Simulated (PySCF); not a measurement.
NMR shielding calculation of C5H16Si2

The run: NMR shielding calculation of C5H16Si2 (SiHMe2(SiMe3)), SMILES [H][Si](C)(C)[Si](C)(C)C. Method and program: GIAO PBE0/pcSseg-1 NMR shielding, non-relativistic, gas phase (PySCF 2.14.0).

The geometry comes from this level: PBE0-D3(BJ)/def2-SVP. It belongs to a series of runs on one base structure; here: one ligand: Cl to SiMe3. Figures and captions count atoms from 1; the log counts them from 0 in places.

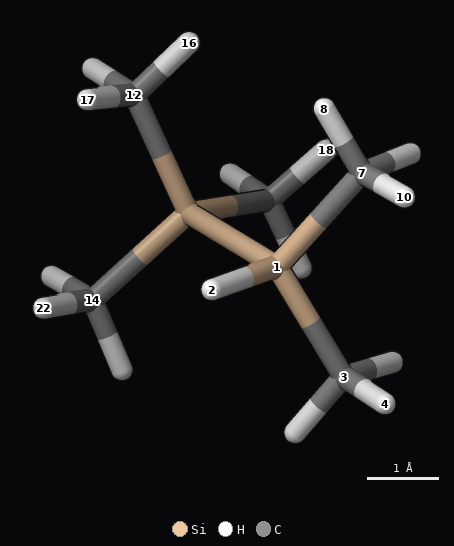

**Figure 1.** The structure as given in the input (stick view, seen at a tilt; atoms are numbered from 1 in the order of the input). Bond lengths as drawn: C–H 1.10 Å, C–Si 1.89 Å, H–Si 1.50 Å and Si–Si 2.35 Å.

## Input
```
{"job": {"kind": "nmr", "xc": "PBE0", "basis": "pcSseg-1"}, "charge": 0, "multiplicity": 1}
Si     0.632811     1.094930     0.717421
H      0.638907     1.139392     2.220912
C      2.424279     1.056805     0.112987
H      2.981266     1.945407     0.450005
H      2.460667     1.029582    -0.987621
H      2.948872     0.165270     0.490927
C     -0.231072     2.648837     0.074081
H     -1.268082     2.705844     0.439680
H     -0.261054     2.645600    -1.026905
H      0.293633     3.561780     0.396935
Si    -0.503115    -0.833511    -0.001764
C     -2.341376    -0.691881     0.410359
C     -0.297096    -0.991865    -1.874880
C      0.218443    -2.364064     0.836738
H     -2.891089    -1.586746     0.075448
H     -2.790422     0.184491    -0.083359
H     -2.497757    -0.584645     1.495235
H     -0.701991    -0.109864    -2.395690
H      0.764640    -1.089538    -2.151492
H     -0.827874    -1.879842    -2.255863
H      1.292988    -2.470220     0.619131
H      0.100399    -2.308410     1.929936
H     -0.288729    -3.277704     0.486017
```

The first line tells a small driver script what to run in PySCF; the rest is the geometry in Å.

Machine: 2 CPU threads, shared host.

Launched with:
```bash
OMP_NUM_THREADS=2 python <driver script> task.json out
```

## Log
```
coarse grid: 18600 points
cycle   1  E = -778.5208092097  dE =  1.451e-02  |g| = 6.252e-01  |ddm| = 4.020e+00
cycle   2  E = -778.4928376658  dE =  2.797e-02  |g| = 7.011e-01  |ddm| = 1.052e+00
cycle   3  E = -778.6221944355  dE = -1.294e-01  |g| = 2.437e-02  |ddm| = 5.835e-01
cycle   4  E = -778.6223451087  dE = -1.507e-04  |g| = 1.279e-02  |ddm| = 5.768e-02
cycle   5  E = -778.6223952066  dE = -5.010e-05  |g| = 3.319e-03  |ddm| = 2.101e-02
cycle   6  E = -778.6223978025  dE = -2.596e-06  |g| = 7.208e-04  |ddm| = 3.445e-03
final grid: 165848 points
cycle   7  E = -778.6616565937  dE = -3.196e-05  |g| = 9.071e-03  |ddm| = 2.650e-02
cycle   8  E = -778.6616496149  dE =  6.979e-06  |g| = 1.051e-02  |ddm| = 1.517e-02
cycle   9  E = -778.6616777722  dE = -2.816e-05  |g| = 2.792e-04  |ddm| = 8.027e-03
cycle  10  E = -778.6616777841  dE = -1.195e-08  |g| = 9.527e-05  |ddm| = 4.380e-04
cycle  11  E = -778.6616777865  dE = -2.339e-09  |g| = 3.379e-05  |ddm| = 1.678e-04
cycle  12  E = -778.6616777868  dE = -2.885e-10  |g| = 8.405e-06  |ddm| = 3.898e-05
```

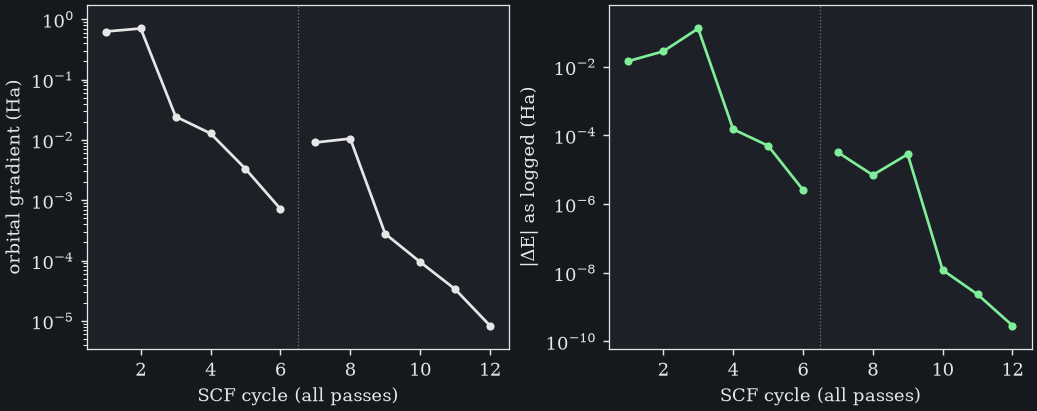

**Figure 2.** Convergence of the self-consistent field: orbital gradient and size of the energy change against the SCF cycle. The dotted line marks the change from a coarse to the final integration grid. The first 6 cycles use a coarse grid, the final grid takes over at cycle 7, and the field converges after 12 cycles in all.

```
converged SCF energy = -778.6616777868

GIAO shielding tensors (ppm)
atom      isotropic    diamagn.    paramagn.     s11        s22        s33       span
  0 Si     393.649     883.169    -489.519    365.238    399.652    416.058     50.819
  1 H       27.347      31.728      -4.380     24.873     25.217     31.952      7.079
  2 C      190.593     255.096     -64.503    186.857    188.954    195.967      9.110
  3 H       30.922      29.359       1.563     25.963     27.943     38.860     12.898
  4 H       31.299      32.756      -1.457     26.869     29.945     37.084     10.215
  5 H       31.192      32.035      -0.842     25.986     29.480     38.111     12.124
  6 C      190.607     255.021     -64.414    186.676    189.095    196.052      9.376
  7 H       31.182      31.962      -0.780     25.906     29.564     38.076     12.171
  8 H       31.310      32.748      -1.438     26.946     29.842     37.143     10.198
  9 H       30.933      29.349       1.584     25.957     27.989     38.854     12.897
 10 Si     371.601     883.156    -511.555    350.397    380.115    384.292     33.895
 11 C      186.370     255.524     -69.154    182.819    186.642    189.650      6.831
 12 C      187.274     256.394     -69.120    183.736    188.679    189.408      5.672
 13 C      186.225     255.332     -69.106    182.584    186.221    189.872      7.288
 14 H       31.103      30.513       0.590     26.638     28.441     38.231     11.593
 15 H       31.215      32.721      -1.506     26.538     29.537     37.570     11.032
 16 H       31.213      31.914      -0.701     27.039     28.492     38.107     11.068
 17 H       31.263      33.266      -2.004     26.814     29.304     37.670     10.856
 18 H       31.244      33.195      -1.952     26.721     29.357     37.654     10.933
 19 H       31.124      31.045       0.079     26.699     28.361     38.311     11.612
 20 H       31.198      32.481      -1.283     26.468     29.456     37.670     11.201
 21 H       31.207      31.770      -0.563     26.937     28.526     38.157     11.220
 22 H       31.110      30.438       0.671     26.654     28.458     38.217     11.563
```

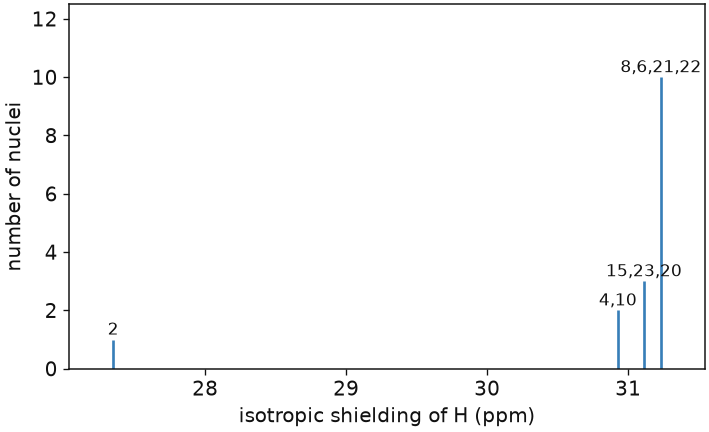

**Figure 3.** Isotropic shieldings of the hydrogen nuclei in this fixed geometry, labelled by atom number; shielding grows to the right, so chemical shift grows to the left. The least shielded is H2 (27.3 ppm), the most shielded H9 (31.3 ppm).

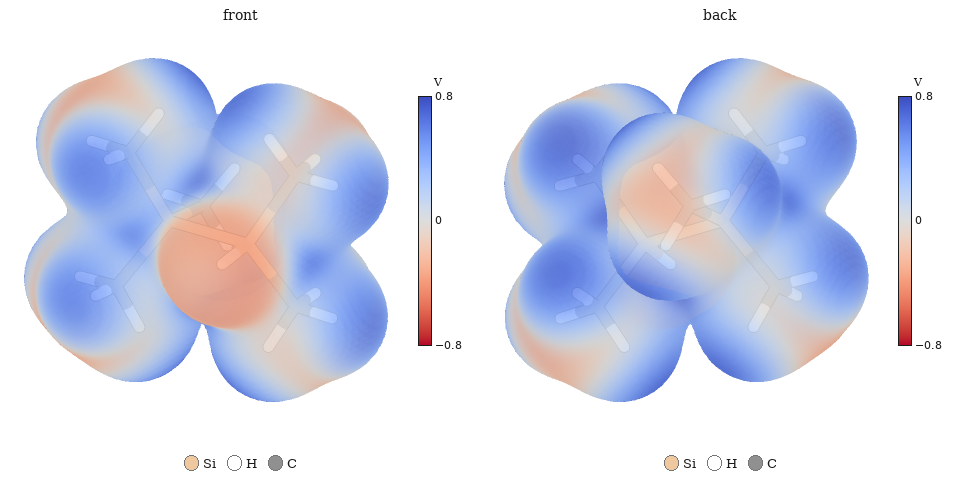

**Figure 4.** The molecular electrostatic potential painted on the density surface at 0.002 e/bohr³, seen at a tilt and from behind; the colour scale runs from red (negative) to blue (positive). Its dipole moment is 0.57 D.

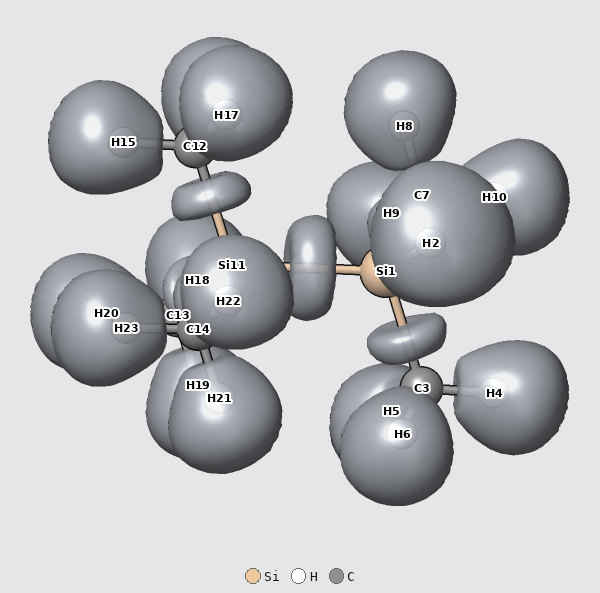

**Figure 5.** Isosurface of the ELF at 0.8 (grey), seen at a tilt. Only the valence region is drawn (cores and ρ < 0.01 e/Å³ removed). The ELF exceeds this value in five regions between bonded C–Si atoms (shared pairs), one region between bonded Si–Si atoms (shared pairs) and 16 regions around hydrogen nuclei. Si–Si (2.35 Å): the ELF peaks at about 1 between the atoms, as expected for localised, shared-pair bonding.

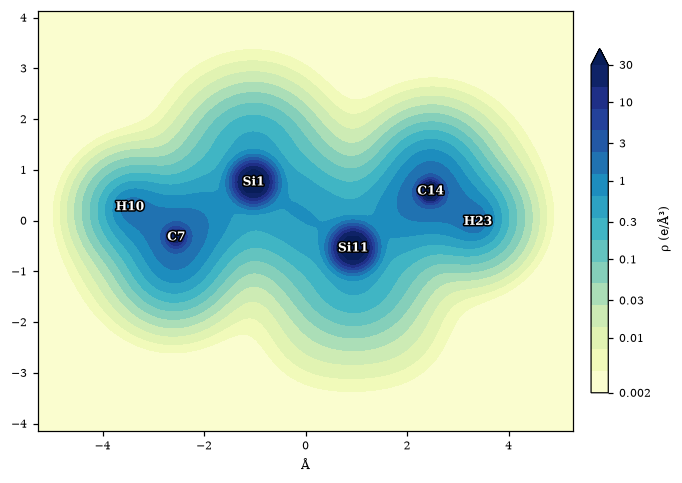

**Figure 6.** Electron density on the plane of atoms Si11, C14 and H23. The section cuts through Si, C and H sites. C–Si (1.89 Å): ρ is about 0.93 e/Å³ halfway. Si–Si (2.35 Å): ρ is about 0.66 e/Å³ halfway. C–H (1.10 Å): ρ at the midpoint is about 1.9 e/Å³.

## Results in brief

- outcome: converged
- total energy: −778.661678 hartree
- HOMO: −7.09 eV
- LUMO: 0.84 eV
- dipole moment: 0.57 D
- isotropic shielding, Si: 371.6 to 393.6 ppm
- isotropic shielding, H: 27.3 to 31.3 ppm
- isotropic shielding, C: 186.2 to 190.6 ppm
- wall time: 45 s (CPU time 1.8 min)
- peak memory: 1.8 GiB

Hardware used: 2 threads of Intel Xeon Platinum 8259CL. The machine was shared with other jobs.
